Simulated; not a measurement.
System: CH$_{5}$AlClNO.

```xyz
10

Al   -0.4495    0.1944    0.6378
N     1.1481   -0.9619    0.2987
O    -1.4514   -0.1561   -0.7211
C    -0.8828    1.2060   -0.8876
H     1.1073   -1.1717   -0.6959
Cl   -0.6863   -0.0117    2.7251
H     1.1013   -1.8383    0.8115
H     2.0448   -0.5334    0.5045
H    -1.6561    1.9767   -0.8804
H    -0.2753    1.2961   -1.7926
```

The product side of a reaction path; geometry: PBE0-D4/def2-TZVP.

Computed with an electronic-structure code, RKS PBE0-D4/def2-TZVPP.

Q: What will maps of the electron density and electron localisation function show?

A: C–Al (1.88 Å): ρ is about 0.68 e/Å³ halfway; the ELF peaks at about 0.80 in the valence shell of C, 0.7 Å from its nucleus, and is about 0.55 at the midpoint.
Al–N (2.00 Å): the density is about 0.55 e/Å³ at the midpoint; the ELF peaks at about 0.95 in the valence shell of N, 0.7 Å from its nucleus, and is about 0.75 at the midpoint.

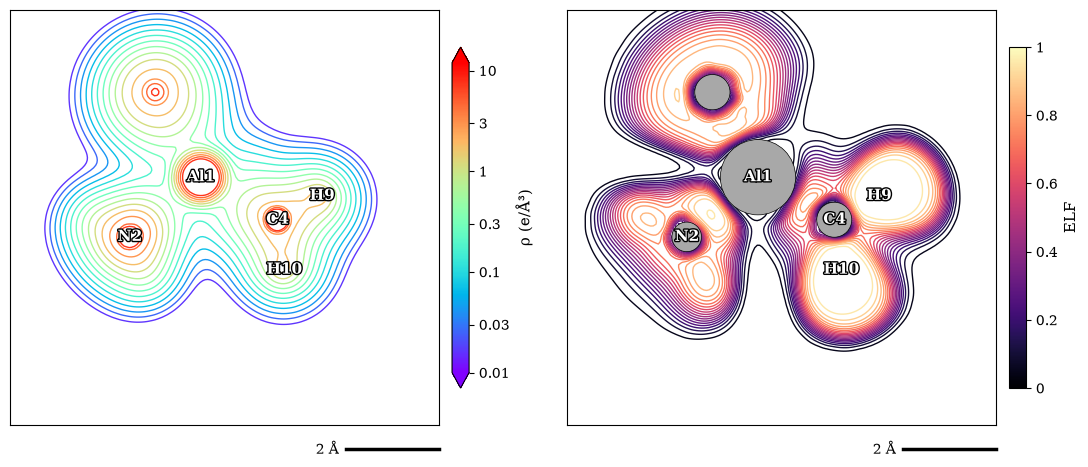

Computed electron density and electron localisation function on the plane of atoms N2, Al1 and C4, in this order. Grey discs cover the atomic cores in the ELF map. 

Timing: a run of the PBE0-D4/def2-TZVPP calculation behind this (10 atoms in its input) took 3.4 s (wall time) on 4 threads of Arm Neoverse V1. Command: `dft run in.yaml --threads 4 --pin off --events-out ev --progress --plain --max-ram 9574MiB`. The host was shared, and the program was a development build.
